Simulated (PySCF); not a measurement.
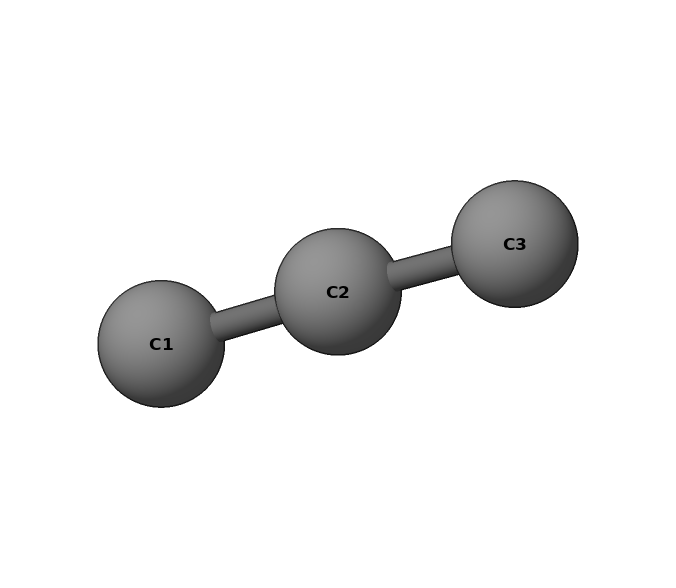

The questions are on ESP-fitted charges. The geometry was computed by an optimisation with GFN2-xTB. No frequency run is at hand to confirm it as a minimum. Level of theory: PBE0/pcSseg-1, gas phase (PySCF 2.14.0).

List the ESP-fitted charges.

```csv
atom,value (e)
C1,−0.31
C2,0.62
C3,−0.31
```

The PBE0/pcSseg-1 NMR shielding run behind this (3 atoms in its input) took 1.5 s of wall time on one thread (processor not recorded).
